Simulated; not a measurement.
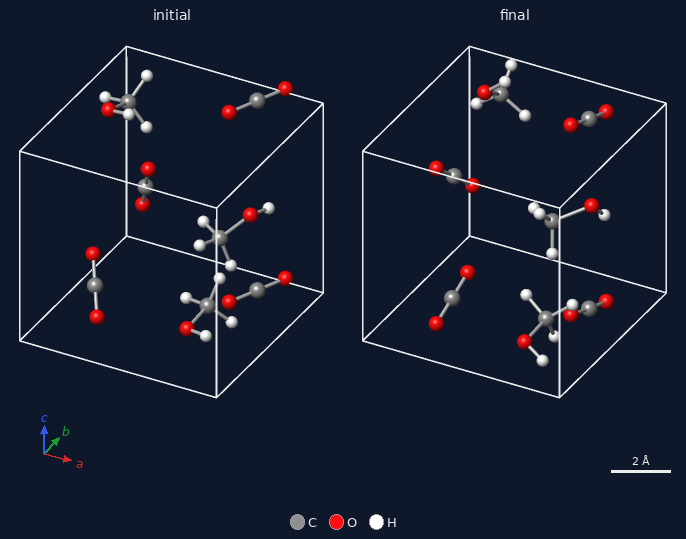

The structure of an amorphous cell of composition H₄C₂O₃ before (left) and after (right) a relaxation, at one scale.

The picture is a ball-and-stick view of the cell of the calculation, seen from a free direction.

The cell holds 3 CO2 + 3 CH3OH. The run prepares the start of a later molecular dynamics calculation, from a guessed geometry.

These are results of an electronic-structure code, DFT PBE-D3(BJ), scalar-relativistic, plane waves, PAW, not measurements.

The input:
```yaml
crystal:
  lattice:
    - [7.599561, 0.0, 0.0]
    - [0.0, 7.599561, 0.0]
    - [0.0, 0.0, 7.599561]
  atoms:
    - { symbol: C, position: [0.7319414, 0.8766485, 0.0012019] }
    - { symbol: O, position: [0.7990468, 1.0163694, 0.0066376] }
    - { symbol: O, position: [0.664836, 0.7369275, -0.0042338] }
    - { symbol: C, position: [0.3312424, 0.5685231, 0.5969867] }
    - { symbol: O, position: [0.3759246, 0.5123332, 0.734467] }
    - { symbol: O, position: [0.2865603, 0.6247131, 0.4595065] }
    - { symbol: C, position: [0.2903273, 0.171296, 0.2837129] }
    - { symbol: O, position: [0.2207137, 0.2810889, 0.3682947] }
    - { symbol: O, position: [0.3599408, 0.061503, 0.1991311] }
    - { symbol: C, position: [0.0323241, 0.9588583, 0.7376516] }
    - { symbol: O, position: [0.0292732, 0.7805428, 0.7946865] }
    - { symbol: H, position: [-0.1029339, 0.9926866, 0.7042515] }
    - { symbol: H, position: [0.1489441, 0.748145, 0.8250341] }
    - { symbol: H, position: [0.0778133, 1.0486392, 0.8410782] }
    - { symbol: H, position: [0.1144845, 0.9774502, 0.6204724] }
    - { symbol: C, position: [0.7127744, 0.5607737, 0.4456823] }
    - { symbol: O, position: [0.8379103, 0.6169162, 0.5731489] }
    - { symbol: H, position: [0.6852461, 0.4230237, 0.4743486] }
    - { symbol: H, position: [0.8639994, 0.7396086, 0.5495338] }
    - { symbol: H, position: [0.5892144, 0.6348799, 0.4539363] }
    - { symbol: H, position: [0.7637908, 0.5702502, 0.311018] }
    - { symbol: C, position: [0.8902363, 0.1198952, 0.3857924] }
    - { symbol: O, position: [0.8867166, -0.0663054, 0.3664101] }
    - { symbol: H, position: [0.7564174, 0.1653451, 0.3616794] }
    - { symbol: H, position: [1.0051075, -0.1090978, 0.3874848] }
    - { symbol: H, position: [0.9291206, 0.1603641, 0.5187482] }
    - { symbol: H, position: [0.9780363, 0.1832141, 0.2903522] }
basis:
  ecutwfc: 420.0
kpoints:
  mp_grid: { grid: [1, 1, 1] }
hamiltonian:
  xc: pbe
  dispersion: d3bj
scf:
  occupations: { method: fermi_dirac, width: 0.02 }
  lower_state_search: "off"
relax:
  f_tol: 0.3
  max_steps: 15
  adjacent_minimum: "off"
```

Launched with:
```bash
dft run input.yaml --threads 1 --pin off --max-ram 3072MiB --backend cpu --events-out ev --progress --plain --runs-dir out
```

Describe what moved and what it gained.

The relaxation stopped without meeting its thresholds, so the last structure isn't shown to be converged. It used up its limit of 15 steps. After 14 geometry steps the energy has fallen by 50.0 meV per atom. Largest force component: 0.94 eV/Å at the start, 0.45 eV/Å at the end. The forces were under the threshold at step 5 (counted from 0), but the run went on from there. The largest move is that of O5, 1.96 Å roughly along [−3 −1 0]. Largest moves by element: O 1.96 Å, H 1.60 Å, C 1.35 Å. The cell doesn't change. Near-neighbour distances that change, for instance: O17–H19 0.970 → 0.984 Å, C22–O23 1.423 → 1.437 Å, C16–H20 1.097 → 1.106 Å, C10–O11 1.423 → 1.431 Å. Among the angles between lasting bonds that change: O5–C4–O6 180.0° → 176.6°, O2–C1–O3 180.0° → 178.0°. Cost: 45 s on 1 thread of Arm Neoverse V1, on a shared host, peak memory 0.42 GiB.

Limits of the set-up: the periodic images lie only 7.6 Å apart, so the values are limited by the cell's size.
